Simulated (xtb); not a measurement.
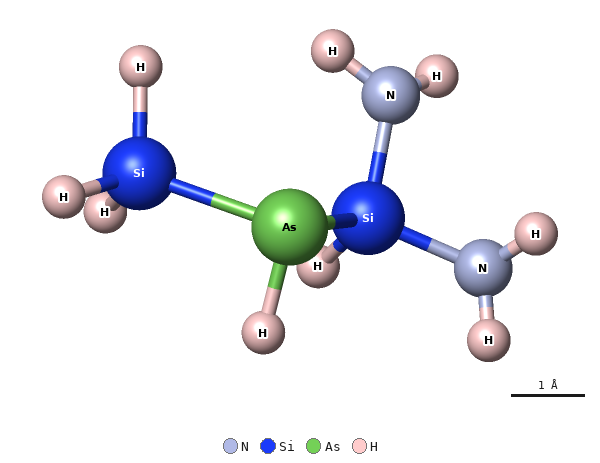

**Figure 1.** The structure as given in the input (ball-and-stick view, seen at a tilt). Bond lengths as drawn: As–H 1.51 Å, As–Si 2.31 to 2.34 Å, H–N 1.01 Å, H–Si 1.47 to 1.48 Å and N–Si 1.73 Å.

## Si2AsN2H9: energy and gradient calculation

Si2AsN2H9, multiplicity 3, computed with GFN1-xTB (xtb 6.7.1).

The geometry is that of the parent species in another charge or spin state. The geometry comes from this level: GFN2-xTB.

## The program's output
```
* xtb version 6.7.1
   ID    Z sym.   atoms
    1    7 N      1, 3
    2   14 Si     2, 5
    3   33 As     4
    4    1 H      6-14

           -------------------------------------------------
          |                Calculation Setup                |
           -------------------------------------------------

          program call               : xtb geom.xyz --input xcontrol --gfn 1 --json --grad
          coordinate file            : geom.xyz
          omp threads                :                     1

           -------------------------------------------------
          |                 G F N 1 - x T B                 |
           -------------------------------------------------

      * Hamiltonian:
        H0-scaling (s, p, d)           1.850000    2.250000    2.000000
        zeta-weighting                 0.000000
      * Dispersion:
        s8                             2.400000
        a1                             0.630000
        a2                             5.000000
        s9                             0.000000
      * Repulsion:
        kExp                           1.500000
        rExp                           1.000000
      * Coulomb:
        alpha                          2.000000
        third order                    atomic
        anisotropic                    false
      * Halogen bond correction:
        rad-scale                      1.300000
        damping                        0.440000

          ...................................................
          :                      SETUP                      :
          :.................................................:
          :  # basis functions                  56          :
          :  # atomic orbitals                  53          :
          :  # shells                           31          :
          :  # electrons                        32          :
          :  # halogen bonds                     0          :
          :  max. iterations                   250          :
          :  Hamiltonian                  GFN1-xTB          :
          :  restarted?                      false          :
          :  GBSA solvation                  false          :
          :  PC potential                    false          :
          :  electronic temp.          300.0000000     K    :
          :  accuracy                    1.0000000          :
          :  -> integral cutoff          0.2500000E+02      :
          :  -> integral neglect         0.1000000E-07      :
          :  -> SCF convergence          0.1000000E-05 Eh   :
          :  -> wf. convergence          0.2000000E-04 e    :
          :  Broyden damping             0.4000000          :
          :  net charge                          0          :
          :  unpaired electrons                  2          :
          ...................................................

 iter      E             dE          RMSdq      gap      omega  full diag
   1    -17.1956054 -0.171956E+02  0.601E+00    0.19       0.0  T
   2    -16.5098746  0.685731E+00  0.559E+00    0.94       1.0  T
   3    -16.0861576  0.423717E+00  0.539E+00    0.71       1.0  T
   4    -17.3014235 -0.121527E+01  0.228E+00    0.16       1.0  T
   5    -17.3174302 -0.160068E-01  0.147E+00    0.41       1.0  T
   6    -17.3946883 -0.772581E-01  0.460E-01    0.26       1.0  T
   7    -17.3863003  0.838800E-02  0.519E-01    0.29       1.0  T
   8    -17.3986993 -0.123990E-01  0.160E-01    0.30       1.0  T
   9    -17.3985534  0.145859E-03  0.926E-02    0.29       1.0  T
  10    -17.3989092 -0.355810E-03  0.213E-02    0.29       1.3  T
  11    -17.3988698  0.394410E-04  0.305E-02    0.29       1.0  T
  12    -17.3988927 -0.229490E-04  0.211E-02    0.29       1.3  T
  13    -17.3989127 -0.200150E-04  0.253E-03    0.29      10.6  T
  14    -17.3989128 -0.863984E-07  0.774E-04    0.29      34.5  T
  15    -17.3989128 -0.206625E-07  0.589E-05    0.29     453.6  T
  16    -17.3989128 -0.458513E-10  0.427E-05    0.29     625.4  T

   *** convergence criteria satisfied after 16 iterations ***

         #    Occupation            Energy/Eh            Energy/eV
      -------------------------------------------------------------
         1        2.0000           -0.7387783             -20.1032
       ...           ...                  ...                  ...
        11        2.0000           -0.4536964             -12.3457
        12        2.0000           -0.4489842             -12.2175
        13        2.0000           -0.4350960             -11.8396
        14        2.0000           -0.4133836             -11.2487
        15        1.9970           -0.3989171             -10.8551
        16        1.0030           -0.3878583             -10.5542
        17        0.9962           -0.2055263              -5.5927 (HOMO)
        18        0.0038           -0.1949412              -5.3046 (LUMO)
        19        0.0000           -0.1899087              -5.1677
        20                         -0.1704855              -4.6391
        21                         -0.1423012              -3.8722
        22                         -0.1368913              -3.7250
       ...                                ...                  ...
        53                          1.6734428              45.5367
      -------------------------------------------------------------
                  HL-Gap            0.0105851 Eh            0.2880 eV
             Fermi-level           -0.2968119 Eh           -8.0767 eV

 transition dipole moment (au) for excitation:          16          17
     X       Y       Z
  -0.1215   0.1873   0.4872  total (au/Debye):    0.536   1.362
 dE (eV)             :    4.962
 oscillator strength :  0.49370E-01

 SCC (total)                   0 d,  0 h,  0 min,  0.023 sec
 SCC setup                      ...        0 min,  0.000 sec (  0.372%)
 Dispersion                     ...        0 min,  0.000 sec (  0.159%)
 classical contributions        ...        0 min,  0.000 sec (  0.092%)
 integral evaluation            ...        0 min,  0.004 sec ( 17.513%)
 iterations                     ...        0 min,  0.006 sec ( 26.596%)
 molecular gradient             ...        0 min,  0.008 sec ( 33.230%)
 printout                       ...        0 min,  0.005 sec ( 21.998%)

         :::::::::::::::::::::::::::::::::::::::::::::::::::::
         ::                     SUMMARY                     ::
         :::::::::::::::::::::::::::::::::::::::::::::::::::::
         :: total energy             -17.249428949048 Eh    ::
         :: gradient norm              0.054286425292 Eh/a0 ::
         :: HOMO-LUMO gap              0.288034722033 eV    ::
         ::.................................................::
         :: SCC energy               -17.398912844417 Eh    ::
         :: -> electrostatic           0.040129267887 Eh    ::
         :: repulsion energy           0.155776419029 Eh    ::
         :: dispersion energy         -0.006292523660 Eh    ::
         :: halogen bond corr.         0.000000000000 Eh    ::
         :: add. restraining           0.000000000000 Eh    ::
         :: total charge               0.000000000673 e     ::
         :::::::::::::::::::::::::::::::::::::::::::::::::::::

           -------------------------------------------------
          |                Property Printout                |
           -------------------------------------------------

    * Orbital Energies and Occupations

         #    Occupation            Energy/Eh            Energy/eV
      -------------------------------------------------------------
         1        2.0000           -0.7387783             -20.1032
       ...           ...                  ...                  ...
         5        2.0000           -0.5706565             -15.5284
         6        2.0000           -0.5467658             -14.8783
         7        2.0000           -0.5355076             -14.5719
         8        2.0000           -0.4842410             -13.1769
         9        2.0000           -0.4719823             -12.8433
        10        2.0000           -0.4654487             -12.6655
        11        2.0000           -0.4536964             -12.3457
        12        2.0000           -0.4489842             -12.2175
        13        2.0000           -0.4350960             -11.8396
        14        2.0000           -0.4133836             -11.2487
        15        1.9970           -0.3989171             -10.8551
        16        1.0030           -0.3878583             -10.5542
        17        0.9962           -0.2055263              -5.5927 (HOMO)
        18        0.0038           -0.1949412              -5.3046 (LUMO)
        19        0.0000           -0.1899087              -5.1677
        20                         -0.1704855              -4.6391
        21                         -0.1423012              -3.8722
        22                         -0.1368913              -3.7250
        23                         -0.1204818              -3.2785
        24                         -0.1047766              -2.8511
        25                         -0.0970631              -2.6412
        26                         -0.0741329              -2.0173
        27                         -0.0594758              -1.6184
        28                         -0.0572185              -1.5570
       ...                                ...                  ...
        53                          1.6734428              45.5367
      -------------------------------------------------------------
                  HL-Gap            0.0105851 Eh            0.2880 eV
             Fermi-level           -0.2968119 Eh           -8.0767 eV

  Mulliken/CM5 charges         n(s)   n(p)   n(d)
     1N    -0.48464 -0.89990   1.445  4.039  0.000
     2Si    0.31537  0.24507   1.126  1.670  0.889
     3N    -0.49111 -0.90580   1.443  4.048  0.000
     4As    0.06430  0.05610   1.788  2.856  0.292
     5Si    0.11900 -0.15870   1.288  2.000  0.593
     6H     0.19266  0.38703   0.807  0.000  0.000
     7H     0.20634  0.40211   0.794  0.000  0.000
     8H    -0.03763  0.05114   1.038  0.000  0.000
     9H     0.21176  0.40758   0.788  0.000  0.000
    10H     0.18753  0.38243   0.812  0.000  0.000
    11H    -0.04282  0.02327   1.043  0.000  0.000
    12H    -0.06658  0.01685   1.067  0.000  0.000
    13H    -0.08388 -0.00041   1.084  0.000  0.000
    14H    -0.09030 -0.00677   1.090  0.000  0.000

Wiberg/Mayer (AO) data.
largest (>0.10) Wiberg bond orders for each atom

 ---------------------------------------------------------------------------
     #   Z sym  total        # sym  WBO       # sym  WBO       # sym  WBO
 ---------------------------------------------------------------------------
     1   7 N    3.210 --     2 Si   1.224     6 H    0.920     7 H    0.914
     2  14 Si   4.771 --     3 N    1.306     1 N    1.224     4 As   0.959
                             8 H    0.885     5 Si   0.175
     3   7 N    3.205 --     2 Si   1.306    10 H    0.913     9 H    0.910
     4  33 As   3.284 --     5 Si   1.187     2 Si   0.959    11 H    0.875
     5  14 Si   4.258 --     4 As   1.187    14 H    0.927    13 H    0.922
                            12 H    0.911     2 Si   0.175
     6   1 H    0.982 --     1 N    0.920
     7   1 H    0.963 --     1 N    0.914
     8   1 H    0.992 --     2 Si   0.885
     9   1 H    0.959 --     3 N    0.910
    10   1 H    1.004 --     3 N    0.913
    11   1 H    1.004 --     4 As   0.875
    12   1 H    0.991 --     5 Si   0.911
    13   1 H    0.988 --     5 Si   0.922
    14   1 H    0.986 --     5 Si   0.927
 ---------------------------------------------------------------------------

Topologies differ in total number of bonds
Writing topology from bond orders to xtbtopo.mol

 dipole moment from electron density (au)
     X       Y       Z
  -0.0961   0.9296   0.5810  total (Debye):    2.797

           -------------------------------------------------
          | TOTAL ENERGY              -17.249428949048 Eh   |
          | GRADIENT NORM               0.054286425292 Eh/α |
          | HOMO-LUMO GAP               0.288034722033 eV   |
           -------------------------------------------------

------------------------------------------------------------------------
------------------------------------------------------------------------
 total:
 *  cpu-time:     0 d,  0 h,  0 min,  0.031 sec
 * ratio c/w:     1.000 speedup
 SCF:
 *  cpu-time:     0 d,  0 h,  0 min,  0.023 sec
 * ratio c/w:     1.000 speedup
```

## Standard error
```
normal termination of xtb
```

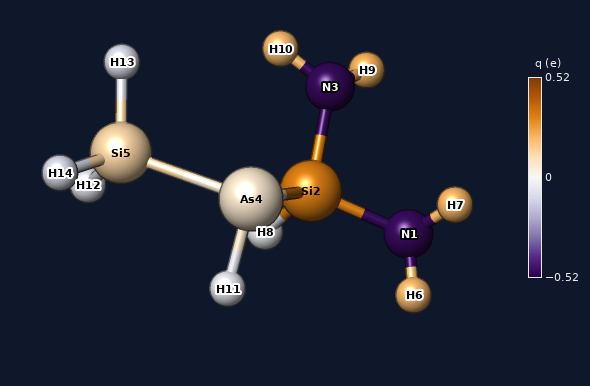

**Figure 2.** Mulliken charges, as the colour of each atom (ball-and-stick view, seen at a tilt; atoms are numbered from 1 in the order of the input). By element: N −0.49 to −0.48, Si +0.12 to +0.32, As +0.06 and H −0.09 to +0.21 e.

This output came from the following input.

## Input (geom.xyz)
```
14
start
N     -0.92983     2.18348     1.12586
Si    -0.24272     0.66141     0.66470
N      1.45777     0.97002     0.75859
As    -0.57076     0.01485    -1.55539
Si     0.24637    -2.13837    -1.35446
H     -1.93273     2.26600     1.08591
H     -0.51202     3.01072     0.72979
H     -0.78805    -0.25257     1.69335
H      1.79303     1.45064     1.57779
H      2.07162     0.19799     0.55075
H     -1.99398    -0.41782    -1.28501
H     -0.14489    -2.86660    -0.13653
H      1.71877    -2.11084    -1.36225
H     -0.17260    -2.96891    -2.49309
```

## File xcontrol
```
$chrg 0
$spin 2
$end
```

Command:
```bash
xtb geom.xyz --input xcontrol --gfn 1 --json --grad | tee out.txt
```

## Results in brief

```tsv
quantity	value
outcome	converged
electrons treated	32
total energy	−17.249429 hartree
dispersion energy	−0.006293 hartree
basis functions	56
largest force	1.604 eV/Å
dipole moment	2.80 D
hardware	1 thread of Intel Xeon @ 2.90GHz (Ice Lake), 16 GiB of memory available, shared host
peak memory	0.07 GiB
```
